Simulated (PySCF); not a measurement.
# C₂H₁₀OSi₄: a tour of settings, part 2 of 2

PySCF 2.14.0. Atoms count from 0. The steps go on from the part before.

## (6) J couplings: revPBE/pcSseg-0 in acetone

What the job is given:

```
{"job": {"kind": "j", "xc": "revPBE", "basis": "pcSseg-0", "solvent": "acetone", "scf": {"guess": "sap"}, "grid": 1}, "charge": 0, "multiplicity": 1}
C     -2.505587    -0.796212    -0.864268
C     -2.188662    -0.293223     0.319558
Si    -0.440864     0.237054     0.792933
O     -0.479043     0.857197     2.317707
Si     1.255243    -1.379651     0.446131
Si     2.429796     0.201420    -0.851071
Si     0.722061     1.798289    -0.536925
H     -1.760703    -0.936856    -1.631710
H     -3.510410    -1.089372    -1.127232
H     -2.983444    -0.172928     1.049713
H     -0.945144     0.432767     3.032990
H      0.838513    -2.599990    -0.262975
H      1.952509    -1.932175     1.619888
H      2.701800    -0.181974    -2.245619
H      3.766438     0.571575    -0.360732
H      1.115707     3.082150     0.057985
H      0.024795     2.213959    -1.766284
```

Level: revPBE/pcSseg-0 indirect spin-spin coupling, non-relativistic, IEF-PCM acetone.

What it wrote:

```text
final grid: 65912 points
cycle   1  E = -1304.6491275081  dE =  7.123e+00  |g| = 3.696e+00  |ddm| = 1.586e+01
cycle   2  E = -1260.5544607212  dE =  4.409e+01  |g| = 8.281e+00  |ddm| = 2.535e+01
cycle   3  E = -1309.7380241711  dE = -4.918e+01  |g| = 3.375e+00  |ddm| = 1.959e+01
cycle   4  E = -1311.8276656169  dE = -2.090e+00  |g| = 1.926e+00  |ddm| = 2.372e+00
cycle   5  E = -1313.2343548247  dE = -1.407e+00  |g| = 9.617e-01  |ddm| = 3.682e+00
cycle   6  E = -1313.3781035016  dE = -1.437e-01  |g| = 5.199e-01  |ddm| = 1.989e+00
cycle   7  E = -1313.4359172482  dE = -5.781e-02  |g| = 1.567e-01  |ddm| = 8.232e-01
cycle   8  E = -1313.4429684749  dE = -7.051e-03  |g| = 5.912e-02  |ddm| = 2.928e-01
cycle   9  E = -1313.4433442012  dE = -3.757e-04  |g| = 4.931e-02  |ddm| = 9.960e-02
cycle  10  E = -1313.4439907610  dE = -6.466e-04  |g| = 5.133e-03  |ddm| = 8.463e-02
cycle  11  E = -1313.4439994567  dE = -8.696e-06  |g| = 2.027e-03  |ddm| = 1.661e-02
cycle  12  E = -1313.4440010083  dE = -1.552e-06  |g| = 2.065e-04  |ddm| = 4.471e-03
cycle  13  E = -1313.4440010241  dE = -1.579e-08  |g| = 4.037e-05  |ddm| = 5.926e-04
cycle  14  E = -1313.4440010247  dE = -5.575e-10  |g| = 1.963e-05  |ddm| = 1.377e-04
converged SCF energy = -1313.4440010247

Indirect spin-spin couplings (Hz)
  i      j    bonds     total        FC       PSO       DSO        SD
  0 C    1 C    1    138.748   148.398    -9.818     0.168         -
  0 C    2 Si   2     -3.037    -2.642    -0.410    -0.005     0.019
  0 C    3 O    3     -0.128     0.003    -0.174     0.043         -
  0 C    4 Si   3     -4.812    -4.774    -0.015    -0.003    -0.020
  0 C    5 Si   4      0.663     0.710     0.005     0.011    -0.062
  0 C    6 Si   3     -5.545    -5.520    -0.011     0.001    -0.014
  0 C    7 H    1    161.749   160.577     0.406     0.766         -
  0 C    8 H    1    170.625   169.608     0.327     0.689         -
  0 C    9 H    2    -11.696    -9.508    -1.766    -0.422         -
  0 C   10 H    4     -0.504    -0.365     0.115    -0.254         -
  0 C   11 H    4      0.369     0.273    -0.038     0.134         -
  0 C   12 H    4      0.168     0.341     0.027    -0.200         -
  0 C   13 H    5     -0.345    -0.306    -0.013    -0.026         -
  0 C   14 H    5     -0.212    -0.031     0.023    -0.205         -
  1 C    2 Si   1    -96.544   -97.898     2.461    -0.139    -0.968
  1 C    3 O    2     -2.519    -2.604     0.083     0.002         -
  1 C    4 Si   2    -12.826   -12.922     0.069    -0.001     0.026
  1 C    5 Si   3    -14.615   -14.665    -0.000     0.026     0.024
  1 C    6 Si   2     -4.100    -4.161     0.069     0.005    -0.012
  1 C    7 H    2     -6.082    -4.034    -1.662    -0.386         -
  1 C    8 H    2     -7.172    -5.124    -1.565    -0.483         -
  1 C    9 H    1    163.218   161.731     0.507     0.980         -
  1 C   10 H    3      0.345     0.312    -0.019     0.052         -
  1 C   11 H    3     -0.583    -0.620    -0.026     0.063         -
  1 C   12 H    3      0.831     1.000     0.015    -0.185         -
  1 C   13 H    4      2.779     2.912    -0.003    -0.130         -
  1 C   14 H    4      0.844     1.061     0.026    -0.243         -
  1 C   15 H    3      0.551     0.731     0.022    -0.203         -
  1 C   16 H    3      0.141     0.105    -0.015     0.050         -
  2 Si   3 O    1    -88.083   -80.097    -8.120     0.067     0.066
  2 Si   4 Si   1    100.791    97.674     0.548     0.070     2.500
  2 Si   5 Si   2     48.869    49.201    -0.395     0.021     0.041
  2 Si   6 Si   1    158.139   154.857     0.582     0.070     2.630
  2 Si   7 H    3    -17.299   -17.053    -0.046    -0.144    -0.057
  2 Si   8 H    3    -28.453   -28.593    -0.099     0.219     0.020
  2 Si   9 H    2     -5.183    -5.467     0.220     0.047     0.017
  2 Si  10 H    2      3.464     2.159     1.027     0.454    -0.177
  2 Si  11 H    2      1.083     1.189    -0.065     0.045    -0.086
  2 Si  12 H    2      6.663     6.719    -0.041     0.077    -0.093
  2 Si  13 H    3    -12.277   -12.590     0.153     0.132     0.028
  2 Si  14 H    3    -11.873   -12.201     0.164     0.133     0.032
  2 Si  15 H    2      9.082     9.143    -0.061     0.088    -0.087
  2 Si  16 H    2      0.748     0.858    -0.061     0.042    -0.090
  3 O    4 Si   2      7.239     6.539     0.096    -0.007     0.611
  3 O    5 Si   3      5.598     5.594    -0.028    -0.013     0.045
  3 O    6 Si   2     35.915    35.515     0.227     0.001     0.171
  3 O    9 H    3     -0.646    -0.676     0.081    -0.050         -
  3 O   10 H    1    -78.928   -67.857   -10.369    -0.703         -
  3 O   11 H    3     -0.745    -0.881    -0.027     0.163         -
  3 O   12 H    3     -1.190    -1.148    -0.032    -0.010         -
  3 O   13 H    4      0.188     0.047    -0.016     0.156         -
  3 O   14 H    4     -1.483    -1.522    -0.018     0.057         -
  3 O   15 H    3      0.214     0.296    -0.037    -0.044         -
  3 O   16 H    3     -5.278    -5.394    -0.032     0.147         -
  4 Si   5 Si   1     94.047    91.630    -0.117     0.048     2.485
  4 Si   6 Si   2    108.187   109.040    -0.930     0.008     0.069
  4 Si   7 H    4      1.548     1.608     0.069    -0.134     0.004
  4 Si   8 H    4      1.927     1.864    -0.064     0.125     0.002
  4 Si   9 H    3     -2.356    -2.410    -0.071     0.161    -0.037
  4 Si  10 H    3      1.709     1.674    -0.104     0.135     0.004
  4 Si  11 H    1   -232.412  -232.070    -0.215    -0.335     0.207
  4 Si  12 H    1   -247.414  -247.151    -0.146    -0.326     0.209
  4 Si  13 H    2      2.279     2.347    -0.116     0.116    -0.068
  4 Si  14 H    2      3.181     3.257    -0.119     0.116    -0.072
  4 Si  15 H    3    -12.596   -12.933     0.125     0.182     0.030
  4 Si  16 H    3     -9.848   -10.170     0.132     0.158     0.032
  5 Si   6 Si   1     99.002    96.331     0.058     0.048     2.565
  5 Si   7 H    5     -0.543    -0.532     0.032    -0.080     0.037
  5 Si   8 H    5     -0.946    -1.053    -0.038     0.125     0.020
  5 Si  10 H    4     -0.566    -0.803    -0.038     0.242     0.033
  5 Si  11 H    2      4.484     4.555    -0.118     0.112    -0.066
  5 Si  12 H    2      4.644     4.724    -0.130     0.125    -0.075
  5 Si  13 H    1   -249.299  -249.051    -0.125    -0.307     0.184
  5 Si  14 H    1   -250.326  -250.086    -0.117    -0.306     0.183
  5 Si  15 H    2      4.128     4.224    -0.142     0.124    -0.077
  5 Si  16 H    2      5.130     5.221    -0.132     0.108    -0.068
  6 Si   7 H    4      1.796     1.846     0.062    -0.107    -0.006
  6 Si   8 H    4      2.143     2.083    -0.059     0.127    -0.008
  6 Si   9 H    3     -2.021    -2.084    -0.066     0.160    -0.032
  6 Si  10 H    3    -13.111   -13.280    -0.152     0.361    -0.041
  6 Si  11 H    3    -10.462   -10.792     0.135     0.161     0.034
  6 Si  12 H    3    -12.807   -13.144     0.126     0.180     0.030
  6 Si  13 H    2      2.371     2.454    -0.126     0.114    -0.071
  6 Si  14 H    2      2.405     2.483    -0.122     0.118    -0.075
  6 Si  15 H    1   -256.310  -256.122    -0.056    -0.328     0.196
  6 Si  16 H    1   -235.040  -234.722    -0.192    -0.334     0.208
  7 H    8 H    2     -4.694    -3.204     1.557    -3.047         -
  7 H    9 H    3     10.612    12.927     0.660    -2.975         -
  7 H   10 H    5     -0.872     0.001     0.322    -1.195         -
  7 H   11 H    5      0.974     0.103    -0.354     1.225         -
  7 H   12 H    5     -0.709    -0.024     0.075    -0.760         -
  7 H   13 H    6      0.463     0.102    -0.193     0.555         -
  7 H   14 H    6     -0.542     0.067     0.058    -0.666         -
  7 H   15 H    5     -0.742    -0.040     0.088    -0.790         -
  7 H   16 H    5      0.781     0.084    -0.289     0.986         -
  8 H    9 H    3      9.331    10.036    -0.288    -0.418         -
  8 H   10 H    5     -0.587    -0.075     0.267    -0.779         -
  8 H   12 H    5     -0.732    -0.101     0.232    -0.863         -
  8 H   14 H    6     -0.518     0.120     0.214    -0.852         -
  8 H   15 H    5     -0.742    -0.095     0.232    -0.879         -
  9 H   10 H    4      0.854     0.065    -0.366     1.154         -
  9 H   11 H    4     -0.478    -0.099     0.235    -0.614         -
  9 H   13 H    5     -0.286     0.343     0.241    -0.870         -
  9 H   14 H    5     -0.848    -0.115     0.238    -0.971         -
  9 H   15 H    4     -0.188     0.394     0.202    -0.784         -
  9 H   16 H    4     -0.401    -0.042     0.216    -0.575         -
 10 H   11 H    4     -1.077    -0.327     0.161    -0.912         -
 10 H   12 H    4      0.301     0.327     0.008    -0.034         -
 10 H   13 H    5     -1.065    -0.029     0.270    -1.305         -
 10 H   14 H    5     -0.432     0.298     0.228    -0.957         -
 10 H   15 H    4     -1.536    -0.555     0.372    -1.352         -
 10 H   16 H    4      0.311     1.574     0.362    -1.625         -
 11 H   12 H    2    -13.728   -12.901     0.175    -1.002         -
 11 H   13 H    3      4.008     4.007    -0.024     0.026         -
 11 H   14 H    3      3.827     4.961     0.175    -1.309         -
 11 H   15 H    4     -2.117    -0.990     0.192    -1.319         -
 11 H   16 H    4      2.909     3.444     0.092    -0.626         -
 12 H   13 H    3      3.522     4.609     0.175    -1.262         -
 12 H   14 H    3      3.964     3.998    -0.006    -0.029         -
 12 H   15 H    4      3.566     4.236     0.117    -0.787         -
 12 H   16 H    4     -2.081    -0.959     0.192    -1.314         -
 13 H   14 H    2    -13.075   -12.159     0.198    -1.114         -
 13 H   15 H    3      3.505     4.585     0.175    -1.255         -
 13 H   16 H    3      4.155     4.133    -0.023     0.045         -
 14 H   15 H    3      3.640     3.675    -0.003    -0.033         -
 14 H   16 H    3      3.919     5.059     0.179    -1.319         -
 15 H   16 H    2    -13.312   -12.434     0.182    -1.060         -
```

Wall time 14 s (1 thread, shared host).

The basis is not made for couplings: without tight functions at the nuclei these values are rough.

Couplings of 1 Hz or more, nine at most for each number of bonds, with means over like pairs (isotopes 13C, 1H, 17O, 29Si):

| pair | bonds | J (Hz) | Fermi contact (Hz) | dihedral (°) |
| --- | --- | --- | --- | --- |
| Si4–H12 | 1 | -251.9 | -251.6 | – |
| Si5–H14 | 1 | -250.3 | -250.1 | – |
| Si5–H13 | 1 | -249.3 | -249.1 | – |
| Si4–H11 | 1 | -233.7 | -233.4 | – |
| C0–H8 | 1 | 170.6 | 169.6 | – |
| C1–H9 | 1 | 163.2 | 161.7 | – |
| C0–H7 | 1 | 161.7 | 160.6 | – |
| C0–C1 | 1 | 138.7 | 148.4 | – |
| Si2–Si4 | 1 | 129.5 | 126.3 | – |
| Si4–Si6 | 2 | 108.2 | 109.0 | – |
| Si2–Si5 | 2 | 48.9 | 49.2 | – |
| O3–Si4 | 2 | 21.6 | 21.0 | – |
| H11–H12 | 2 | -13.5 | -12.7 | – |
| H13–H14 | 2 | -13.1 | -12.2 | – |
| C0–H9 | 2 | -11.7 | -9.5 | – |
| C1–Si4 | 2 | -8.5 | -8.5 | – |
| Si2–H12 | 2 | 7.9 | 7.9 | – |
| C1–H8 | 2 | -7.2 | -5.1 | – |
| Si2–H8 | 3 | -28.5 | -28.6 | -180 |
| Si2–H7 | 3 | -17.3 | -17.1 | 0 |
| C1–Si5 | 3 | -14.6 | -14.7 | – |
| Si4–H15 | 3 | -12.7 | -13.0 | – |
| Si2–H13 | 3 | -12.3 | -12.6 | – |
| Si2–H14 | 3 | -11.9 | -12.2 | – |
| H7–H9 | 3 | 10.6 | 12.9 | 180 |
| Si4–H16 | 3 | -10.2 | -10.5 | – |
| H8–H9 | 3 | 9.3 | 10.0 | 0 |
| H12–H15 | 4 | 3.6 | 4.2 | – |
| H11–H16 | 4 | 2.9 | 3.4 | – |
| C1–H13 | 4 | 2.8 | 2.9 | – |
| H11–H15 | 4 | -2.1 | -1.0 | – |
| Si4–H8 | 4 | 2.0 | 2.0 | – |
| Si4–H7 | 4 | 1.7 | 1.7 | – |
| O3–H14 | 4 | -1.5 | -1.5 | – |

The spin-dipole term was solved for some atoms only; pairs without it lack that part.

The response was solved for the nuclei of C, H, Si alone, so couplings that need other nuclei can be missing.

Quadrupole couplings from the field gradients of the same density:

| atom | isotope | eQq/h (MHz) | η |
| --- | --- | --- | --- |
| O3 | 17O | -10.5 | 0.50 |

Shifts (PBE0/pcSseg-1, unscaled) and these couplings together give the proton spectrum at 500 MHz below.

1H NMR δ 6.65 (dd, J = 10.6, 9.3 Hz, 1H), 6.56 (dd, J = 9.3, 4.7 Hz, 1H), 5.90 (dd, J = 10.6, 4.7 Hz, 1H), 4.41 (m, 2H), 4.05 (m, 2H), 3.90 (m, 1H), 3.84 (m, 1H), 0.99 (br s, 1H).

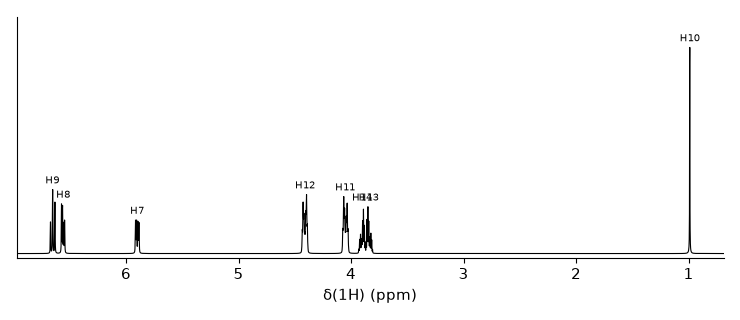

Simulated proton spectrum at 500 MHz, by exact diagonalisation of each spin system; lines 1.2 Hz wide, exchangeable protons uncoupled.

## (7) Run by run: NMR shifts

Shifts (ppm) of some atoms, chosen among heavy atoms and hydrogens apart, means over like atoms, with basis size and wall time:

| run | C1 | C0 | H8 | H12 | Si4 | Si5 | O3 | functions | time |
| --- | --- | --- | --- | --- | --- | --- | --- | --- | --- |
| PBE0/pcSseg-1 | 151.2 | 142.8 | 6.56 | 4.41 | -81.0 | -118.9 | 25.6 | 197 | 41 s |
| B97-2/pcseg-1 | 146.3 | 137.3 | 6.45 | 4.30 | -88.5 | -123.7 | 22.1 | 164 | 22 s |

## (8) Run by run: electronic excitations

Excitations and ground-state properties, with basis size and wall time:

| run | lowest singlet (eV) | brightest (eV) | f | gap (eV) | α (Å³) | μ (D) | functions | time |
| --- | --- | --- | --- | --- | --- | --- | --- | --- |
| PBE0/def2-SVPD | 3.91 | 5.09 | 0.168 | 5.23 | 21.49 | 2.02 | 239 | 50 s |
| mPW1PW91/ANO-RCC-VDZP | 3.88 | 3.88 | 0.001 | 5.21 | 20.06 | 2.07 | 164 | 38 s |

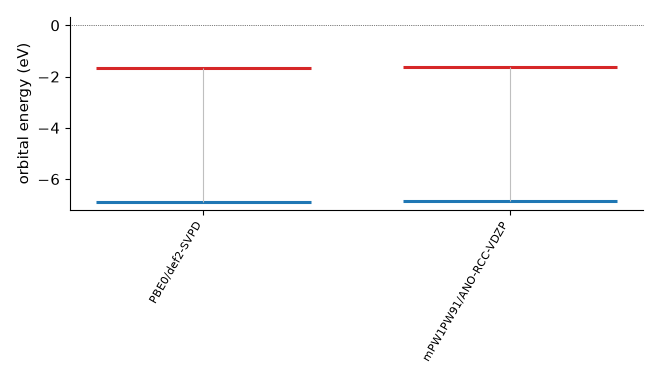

HOMO (blue) and LUMO (red) run by run.

## (9) Results

What follows sums up all 2 parts.

```
                                                                quantity                                               value
                                  13C shifts against TMS (PBE0/pcSseg-1)                                    151.2, 142.8 ppm
  1H shifts against TMS (PBE0/pcSseg-1, means over atoms taken as alike)  6.65, 6.56, 5.90, 4.41, 4.05, 3.90, 3.84, 0.99 ppm
29Si shifts against TMS (PBE0/pcSseg-1, means over atoms taken as alike)                             33.3, -81.0, -118.9 ppm
                                  17O shifts against H2O (PBE0/pcSseg-1)                                            25.6 ppm
                                   surface potential, least and greatest                                  -1.25 V and 2.06 V
                                         lowest singlet (PBE0/def2-SVPD)                         3.91 eV (317 nm), f = 0.002
                                brightest single state of those computed                         state 4, 5.09 eV, f = 0.168
                                                          lowest triplet                                             3.57 eV
                         largest coupling of the table (revPBE/pcSseg-0)                         1J(Si,H) Si4–H12, -251.9 Hz
                                               range of the shift of Si4                                  -88.5 to -81.0 ppm
                                             range of the lowest singlet                                     3.88 to 3.91 eV
```

What this shows: Single values in the summary come from the first run of each kind that ended normally (PBE0/pcSseg-1; PBE0/def2-SVPD; revPBE/pcSseg-0), which need not be the best level. The most deshielded carbon is C1 (alkene CH), at 151.2 ppm: the olefinic region. At PBE0/pcSseg-1, counted by nearest atom on the grid, the HOMO lies on Si2, Si4 about 20 % each; Si6 14 %, the LUMO on Si2 15 %; Si4, Si5, Si6 about 11 % each. The first singlet state (HOMO→LUMO 0.98) lies at 3.91 eV and is weak; of the 6 states computed, the strongest absorption comes from state 4 at 5.09 eV. The lowest triplet lies 0.34 eV below the lowest singlet (triplets in Tamm-Dancoff, singlets in full TDDFT). Of the pairs tabulated at revPBE/pcSseg-0, Si4–H12 (mean over like pairs) couples most strongly (-251.9 Hz; Fermi contact -251.6 Hz). Couplings across rotatable bonds belong to this one conformer; where others are populated, the observed values are averages. Across the 2 runs the shift of Si4 (with its like atoms) moves most, between -88.5 (B97-2/pcseg-1) and -81.0 ppm (PBE0/pcSseg-1). The lowest singlet runs from 3.88 eV (mPW1PW91/ANO-RCC-VDZP) to 3.91 eV (PBE0/def2-SVPD), while the orbital gap spans 5.21 to 5.23 eV. The lowest state need not be the same one in every run. The runs solved for a few states only, so the brightest column depends on that window. Couplings from bases without tight functions are rough.
